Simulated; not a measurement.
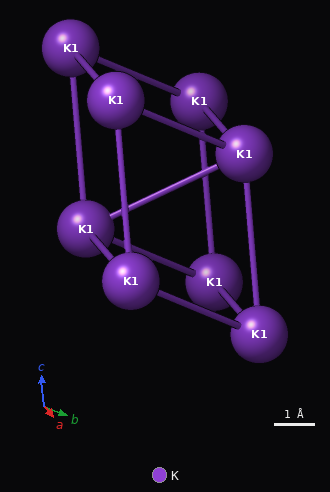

The starting structure (ball-and-stick view of the cell of the calculation, seen slightly off an axis; atoms are numbered from 1 in the order of the input). An atom can appear more than once, as a periodic image. Near neighbours in the periodic cell (some may lie outside the picture): K has 8 K at 4.58 Å.

**Geometry relaxation, with input and output: K**

The run: geometry relaxation of K (1 atom in the cell). Method and program: DFT, PBE, PAW with the program's default frozen-core files, scalar-relativistic, no spin polarisation.

The structure was built on a prototype by a generator; it need not be a known phase. It belongs to a series of runs on one base structure; here: bulk cell relaxed. Figures and captions count atoms from 1; the log counts them from 0 in places.

**Input**
```yaml
crystal:
  lattice:
    - [-2.6417089868, 2.6417089868, 2.6417089868]
    - [2.6417089868, -2.6417089868, 2.6417089868]
    - [2.6417089868, 2.6417089868, -2.6417089868]
  atoms:
    - { symbol: K, position: [0.0, 0.0, 0.0] }
kpoints:
  mp_grid: { grid: [12, 12, 12] }
scf:
  occupations: { method: fermi_dirac, width: 0.08 }
hamiltonian:
  xc: pbe
  pseudopotentials: { kind: paw }
output:
  forces: true
  stress: true
relax:
  f_tol: 0.005
  max_steps: 40
  cell: {}
```

Hardware: 1 thread of Intel Xeon (Sapphire Rapids), 32 GiB of memory available, shared host.

Run as:
```bash
dft run input.yaml --threads 1 --pin off --max-ram 3584MiB --backend cpu --events-out ev --progress --plain --runs-dir out
```

**Output**
```
Engine: dft, x86_64-unknown-linux-gnu
Pseudopotentials: kind: paw
Pseudopotential: K, paw, valence charge 9, recommended cutoff 420 eV (normal), K.paw
Functional definition: PBE
  parameter kappa = 0.804
  parameter beta = 0.06672455060314922
  exchange = pbe_x(kappa = kappa, mu = beta*pi^2/3)
  correlation = pbe_c(beta = beta)
Crystal: 1 atoms, lattice volume = 73.742 Å³
Basis set: ecut = 420 eV, 1433 PW (Γ), exchange–correlation on 64×64×64 points (8 copies of the dense FFT grid, shifted against one another)
Bands: 9, of which v1, the nominal top of the filled ones, is band 5 counted from 1 (4 counted from 0)
Symmetry: 48 space group operations
Space group: Im-3m (ITA 229), of the structure as read, at distance tolerance 4.2e-5 Å
k-points: 72 of 1728
Non-local potential: K, projectors of the file, l = 0: 3, l = 1: 2, l = 2: 2
PAW form: soft (Blöchl's): semilocal exchange-correlation on the pseudo side does not see the compensation charge
PAW one-centre angular grid: K, 110 points (default); XC on 64 Gauss nodes
Initial density: superposition of atomic densities (neutral atoms: chi_scale 0, normalization atom), corrected by the library's trained network
Initial wavefunctions: pseudopotential atomic-orbital guess
Functional: x = pbe(κ = 0.804, μ = 0.2195149727645171), c = pbe(β = 0.06672455060314922)
SCF iter   1: F=—  HF=-1537.791946 eV  |F-HF|=—  |Δ(HF+E_count)|=         —  Δρ=3.09e-4  dr2=3.62e-5  ethr=1.77e-3  ⟨swp⟩=5.2  Hψ=4753  notcnv=0
preconditioner: auto → Kerker (q_TF=auto, 1.922 Å⁻¹)  [metal: Δε(μ)=0.066 eV  Ē_g=4.037 eV  σ=0.080 eV  W_gap=0.20  n_scr=12 (ndim 8)  ℏωp=4.3 eV  f_vac=0.000  D(μ)=0.83/eV (n_scr^D=0)]
SCF iter   2: F=—  HF=-1537.791786 eV  |F-HF|=—  |Δ(HF+E_count)|=   1.60e-4  Δρ=2.42e-4  dr2=4.26e-5  ethr=4.02e-7  ⟨swp⟩=2.3  Hψ=1603  notcnv=0
SCF iter   3: F=—  HF=-1537.791854 eV  |F-HF|=—  |Δ(HF+E_count)|=   6.75e-5  Δρ=9.32e-5  dr2=7.90e-6  ethr=4.02e-7  ⟨swp⟩=2.3  Hψ=945  notcnv=0
SCF iter   4: F=—  HF=-1537.791873 eV  |F-HF|=—  |Δ(HF+E_count)|=   1.99e-5  Δρ=3.76e-5  dr2=8.26e-7  ethr=8.78e-8  ⟨swp⟩=2.0  Hψ=932  notcnv=0
iter 5 did not close the SCF: its close was put off for the readings that it lacked (scf_convergence_deferred on its scf_iter line)
SCF iter   5: F=-1537.791874 eV  HF=-1537.791874 eV  |F-HF|=3.50e-9  |Δ(HF+E_count)|=   1.33e-7  Δρ=1.05e-5  dr2=7.67e-8  ethr=9.18e-9  ⟨swp⟩=1.5  Hψ=687  notcnv=0
SCF iter   6: F=-1537.791874 eV  HF=-1537.791874 eV  |F-HF|=9.56e-10  |Δ(HF+E_count)|=   1.12e-8  Δρ=8.17e-7  dr2=6.77e-10  ethr=8.53e-10  ⟨swp⟩=1.8  Hψ=2086  notcnv=0
SCF 1 converged in 6 iterations: F = -1537.791874 eV  dr2 = 6.77e-10
  greatest PAW one-centre occupation: 0.988 electrons in one spin orbital (limit 2), on the K atom at site 0 (counted from 0), in its partial waves of l = 0
relax step   1: F+E_penalty+E_count = -1537.79187360 eV  Δ(F+E_penalty+E_count) = +0.000e0 eV  max|allowed force component| = 0.000e0 eV/Å  Δτ_max = 0.0000 Å  P = +0.007 GPa  Ω = 73.742 Å³  (6 SCF iters, dr2 threshold 1.00e-7 eV, accepted)
Initial density: handed on by an earlier stage of this run
Initial wavefunctions: pseudopotential atomic-orbital guess (no wavefunctions were taken with the density)
iter 1 solved again at ethr=2.11e-7 eV; its pass at ethr=3.10e-3 eV (dr2=1.90e-5 eV) is discarded
SCF iter   1: F=—  HF=-1537.791873 eV  |F-HF|=—  |Δ(HF+E_count)|=         —  Δρ=8.52e-7  dr2=6.95e-10  ethr=2.11e-7  ⟨swp⟩=3.3  Hψ=6754  notcnv=0
eigensolver tolerance schedule: the retry pair's looser diagonalisation over-reported the residual by 27380.98 of it (diagonalisation noise at an unbounded share of the residual, at the tolerance the schedule requests for it); recorded, not acted on — ethr = c·dr2/N_el stays at c = 1.0e-1
preconditioner: auto → Kerker (q_TF=auto, 1.922 Å⁻¹)  [metal: Δε(μ)=0.066 eV  Ē_g=4.039 eV  σ=0.080 eV  W_gap=0.20  n_scr=12 (ndim 8)  ℏωp=4.3 eV  f_vac=0.000  D(μ)=0.83/eV (n_scr^D=0)]
SCF iter   2: F=—  HF=-1537.791874 eV  |F-HF|=—  |Δ(HF+E_count)|=   7.90e-7  Δρ=5.79e-7  dr2=3.62e-10  ethr=7.72e-12  ⟨swp⟩=2.5  Hψ=1079  notcnv=0
SCF iter   3: F=—  HF=-1537.791874 eV  |F-HF|=—  |Δ(HF+E_count)|=  5.14e-10  Δρ=2.82e-7  dr2=3.18e-11  ethr=4.02e-12  ⟨swp⟩=1.6  Hψ=688  notcnv=0
SCF iter   4: F=-1537.791874 eV  HF=-1537.791874 eV  |F-HF|=0.00e0  |Δ(HF+E_count)|=  6.82e-12  Δρ=1.51e-7  dr2=6.52e-12  ethr=1.00e-12  ⟨swp⟩=4.5  Hψ=1971  notcnv=0
SCF 2 converged in 4 iterations: F = -1537.791874 eV  dr2 = 6.52e-12
relax step   2: F+E_penalty+E_count = -1537.79187360 eV  Δ(F+E_penalty+E_count) = -8.413e-11 eV  max|allowed force component| = 0.000e0 eV/Å  Δτ_max = 0.0000 Å  P = +0.007 GPa  Ω = 73.742 Å³  stress off target by 6.67e-3 GPa  SCF on the basis re-selected at this cell (its energy is not comparable with the rows above)  (4 SCF iters)
```

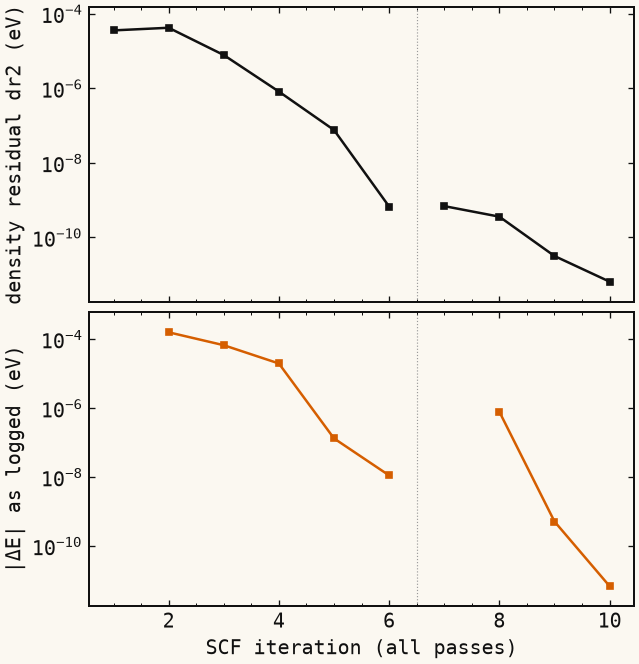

Convergence of the self-consistent field: density residual dr2 and size of the energy change against the SCF iteration. The dotted lines part the SCF passes of the relaxation: geometry steps, rejected trials and re-solves on a re-selected basis. The passes take 6 and 4 iterations.

```
basis re-selected at this cell: Δ(F+E_penalty+E_count) = -8.413e-11 eV, ΔP = -0.000 GPa vs the last step (what re-selecting the basis moved, of the pressure what is left beyond the Pulay correction that the steps carried, after the strain that the cell walked since its last selection, with what the two solves' SCF thresholds leave and, on support functions, any second-order correction that the steps lacked; it is no measure of the basis error at this ecutwfc). This SCF's stress stands 6.67e-3 GPa from its target on what of the cell is left free (relax.cell.stress_tol is 5.00e-2 GPa) and its largest allowed force component is 0.00e0 eV/Å (relax.f_tol is 5.00e-3 eV/Å): within both
SCF converged after 4 iterations
Free energy (F): -1537.791874 eV
Harris-Foulkes:  -1537.791874 eV  (|F-HF|=0.00e0)
Internal energy: -1537.774766 eV  (E = F + TS)
E sigma→0 (E₀):  -1537.783320 eV
Entropy (-TS):   -0.017107 eV (-17.107 meV/atom)
Fermi energy:    1.745690 eV
--- Per-component energies (eV) ---
  E_band       = -142.961732
  E_kinetic    = 252.221269
  E_local      = -755.056281  (includes V_loc(G=0)·N_el)
  E_nonlocal   = 12.930032
  E_hartree    = 269.446103
  E_xc         = -133.769560
  E_vxc        = -163.054796  (∫ρ·V_xc dr)
  E_paw        = -781.846383  (= ΣΔE_a)
  E_vpaw       = -28.894108  (= ΣTr[D̂ρ^β])
  E_aug_tail   = -0.000003  (compensation charges beyond the density's cutoff)
  E_ewald      = -401.699942
  E_smearing   = -0.017107  (= −TS)
  E_closure    = -0.000000  (closes the sum)
  Σ components = -1537.791874   (vs F -1537.791874, Δ=0.00e0)
--- Forces (eV/Å), atoms counted from 1 ---
  atom   1  K     -0.00000000     0.00000000     0.00000000
  max |Σ_I F_I| component: 6.78e-32 eV/Å
--- Stress (GPa, compression-positive) ---
        0.006675      -0.000000       0.000000
        0.000000       0.006675       0.000000
        0.000000      -0.000000       0.006675
  P = ⅓ Tr σ = 0.0067 GPa (0.067 kbar)
--- Relaxed structure (1 steps of the walk, 1 accepted, 1 SCFs on fresh bases) ---
  F+E_penalty+E_count = -1537.79187360 eV   max|allowed force component| = 0.000e0 eV/Å   (the final SCF, on the basis selected at the relaxed cell)
  cell:  # Å, volume = 73.7420 Å³
    - [-2.6417089868, 2.6417089868, 2.6417089868]
    - [2.6417089868, -2.6417089868, 2.6417089868]
    - [2.6417089868, 2.6417089868, -2.6417089868]
  atoms:
    - { symbol: K, position: [0.0, 0.0, 0.0] }
```

**Trajectory as extended XYZ (Å, eV, eV/Å), 2 frames, from step=1 to step=2**
```
1
Lattice="-2.6417 2.6417 2.6417 2.6417 -2.6417 2.6417 2.6417 2.6417 -2.6417" Properties=species:S:1:pos:R:3:forces:R:3 step=1 energy=-1537.79187 pressure_GPa=0.01
K     0.0000    0.0000    0.0000    0.0000   0.0000   0.0000
1
Lattice="-2.6417 2.6417 2.6417 2.6417 -2.6417 2.6417 2.6417 2.6417 -2.6417" Properties=species:S:1:pos:R:3:forces:R:3 step=2 energy=-1537.79187 pressure_GPa=0.01
K     0.0000    0.0000    0.0000    0.0000   0.0000   0.0000
```

**Results in brief**

```csv
quantity,value
outcome,converged
space group (tolerance 0.01 Å),Im-3m (229)
electrons treated,9
free energy,−1537.7919 eV
Fermi energy,1.746 eV
pressure,0.01 GPa
final volume,73.74 Å³
largest force (length of the vector) at the end,under 0.001 eV/Å
final cell,"a = 4.576 Å, b = 4.576 Å, c = 4.576 Å, α = 109.47°, β = 109.47°, γ = 109.47°"
wall time,2.8 s
peak memory,0.41 GiB
```
